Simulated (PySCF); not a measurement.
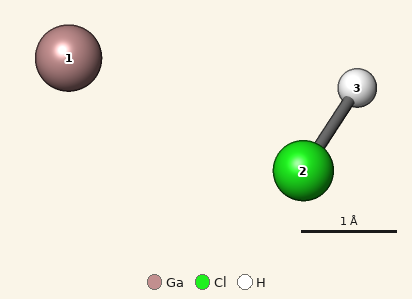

Figure 1. The input geometry (ball-and-stick view, seen at a tilt; atoms are numbered from 1 in the order of the input). Sticks mark near contacts.

# Run report: GaHCl (charge +1), NMR shielding calculation

The run: NMR shielding calculation of GaHCl, charge +1, SMILES [Ga+].Cl. Method and program: GIAO PBE0/pcSseg-3 NMR shielding, non-relativistic, gas phase (PySCF 2.14.0).

The geometry comes from this level: PBE0-D3(BJ)/def2-TZVPD. Figures and captions count atoms from 1; the log counts them from 0 in places.

**Input**
```
{"job": {"kind": "nmr", "xc": "PBE0", "basis": "pcSseg-3", "pop": true}, "charge": 1, "multiplicity": 1, "parts": [{"atoms": "0-0", "charge": 1, "multiplicity": 1}, {"atoms": "1-2", "charge": 0, "multiplicity": 1}]}
Ga    -0.179511    -0.245104     0.162545
Cl    -0.164375     1.614231     2.276698
H     -0.330555     0.884619     3.326886
```

The first line tells a small driver script what to run in PySCF; the rest is the geometry in Å.

Run on 1 CPU thread, shared host.

Run as:
```bash
OMP_NUM_THREADS=1 python <driver script> task.json out
```

**The program's output**
```
coarse grid: 16208 points
cycle   1  E = -2385.0187886421  dE = -3.934e-01  |g| = 9.750e-01  |ddm| = 1.060e+00
cycle   2  E = -2384.9823505134  dE =  3.644e-02  |g| = 1.305e+00  |ddm| = 7.792e-01
cycle   3  E = -2385.0784963057  dE = -9.615e-02  |g| = 6.973e-02  |ddm| = 3.368e-01
cycle   4  E = -2385.0786869493  dE = -1.906e-04  |g| = 2.375e-02  |ddm| = 3.388e-02
cycle   5  E = -2385.0788030281  dE = -1.161e-04  |g| = 5.302e-03  |ddm| = 1.395e-02
cycle   6  E = -2385.0788047585  dE = -1.730e-06  |g| = 7.900e-04  |ddm| = 2.366e-03
final grid: 30408 points
cycle   7  E = -2385.0787420829  dE = -1.578e-07  |g| = 7.621e-04  |ddm| = 1.875e-03
cycle   8  E = -2385.0787420770  dE =  5.883e-09  |g| = 7.843e-04  |ddm| = 9.110e-04
cycle   9  E = -2385.0787421940  dE = -1.170e-07  |g| = 6.539e-05  |ddm| = 4.687e-04
cycle  10  E = -2385.0787421943  dE = -3.620e-10  |g| = 1.480e-05  |ddm| = 2.266e-05
converged SCF energy = -2385.0787421943

GIAO shielding tensors (ppm)
atom      isotropic    diamagn.    paramagn.     s11        s22        s33       span
  0 Ga    2443.057    2634.495    -191.438   2336.252   2361.146   2631.774    295.522
  1 Cl     788.537    1145.446    -356.909    717.624    741.067    906.921    189.297
  2 H       27.639      26.974       0.665     20.653     21.899     40.366     19.714

== part 1 alone, relaxed ==
coarse grid: 7416 points
cycle   1  E = -1924.3289507726  dE = -3.928e-01  |g| = 9.644e-01  |ddm| = 7.534e-01
cycle   2  E = -1924.2947236607  dE =  3.423e-02  |g| = 1.294e+00  |ddm| = 7.247e-01
cycle   3  E = -1924.3796555545  dE = -8.493e-02  |g| = 5.422e-02  |ddm| = 2.989e-01
cycle   4  E = -1924.3797662995  dE = -1.107e-04  |g| = 1.204e-02  |ddm| = 2.568e-02
cycle   5  E = -1924.3797743671  dE = -8.068e-06  |g| = 3.870e-04  |ddm| = 3.918e-03
final grid: 13296 points
cycle   6  E = -1924.3797536980  dE =  3.534e-09  |g| = 6.733e-04  |ddm| = 7.531e-04
cycle   7  E = -1924.3797536674  dE =  3.064e-08  |g| = 1.043e-03  |ddm| = 3.764e-04
cycle   8  E = -1924.3797537225  dE = -5.507e-08  |g| = 1.630e-05  |ddm| = 2.174e-04
cycle   9  E = -1924.3797537225  dE = -1.955e-11  |g| = 6.869e-07  |ddm| = 6.479e-06
converged SCF energy = -1924.3797537225

GIAO shielding tensors (ppm)
atom      isotropic    diamagn.    paramagn.     s11        s22        s33       span
  0 Ga    2633.024    2633.024       0.000   2633.024   2633.024   2633.024      0.000

== part 2 alone, relaxed ==
coarse grid: 2248 points
cycle   1  E = -460.6631925025  dE = -4.354e-02  |g| = 1.909e-01  |ddm| = 6.426e-01
cycle   2  E = -460.6653146949  dE = -2.122e-03  |g| = 1.915e-01  |ddm| = 3.132e-01
cycle   3  E = -460.6744499704  dE = -9.135e-03  |g| = 1.882e-02  |ddm| = 1.407e-01
cycle   4  E = -460.6744757385  dE = -2.577e-05  |g| = 3.545e-03  |ddm| = 8.106e-03
cycle   5  E = -460.6744775156  dE = -1.777e-06  |g| = 1.389e-03  |ddm| = 2.386e-03
final grid: 17120 points
cycle   6  E = -460.6802902449  dE = -1.221e-05  |g| = 2.557e-03  |ddm| = 1.539e-02
cycle   7  E = -460.6802902684  dE = -2.349e-08  |g| = 1.994e-03  |ddm| = 2.254e-03
cycle   8  E = -460.6802909407  dE = -6.723e-07  |g| = 2.334e-04  |ddm| = 1.313e-03
cycle   9  E = -460.6802909543  dE = -1.358e-08  |g| = 3.161e-05  |ddm| = 1.662e-04
cycle  10  E = -460.6802909545  dE = -1.644e-10  |g| = 8.901e-06  |ddm| = 1.769e-05
converged SCF energy = -460.6802909545

GIAO shielding tensors (ppm)
atom      isotropic    diamagn.    paramagn.     s11        s22        s33       span
  0 Cl     946.303    1146.454    -200.151    845.083    845.083   1148.743    303.660
  1 H       30.764      28.939       1.825     23.555     23.555     45.181     21.627
```

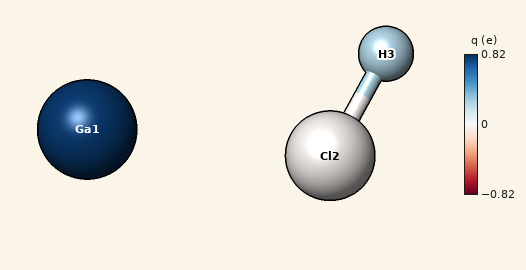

Figure 2. ESP-fitted charges, as the colour of each atom (ball-and-stick view, seen at a tilt; atoms are numbered from 1 in the order of the input). By element: Ga +0.79, Cl −0.03 and H +0.24 e.

**Summary**

```tsv
quantity	value
outcome	converged
total energy	−2385.078742 hartree
HOMO	−14.53 eV
LUMO	−7.55 eV
isotropic shielding, Ga	2443.1 ppm
isotropic shielding, Cl	788.5 ppm
isotropic shielding, H	27.6 ppm
wall time	30 s
peak memory	0.75 GiB
```

Spin–orbit coupling is left out, which matters for the heavy atoms.

Hardware used: one thread of Arm Neoverse N1. The machine was shared with other jobs.
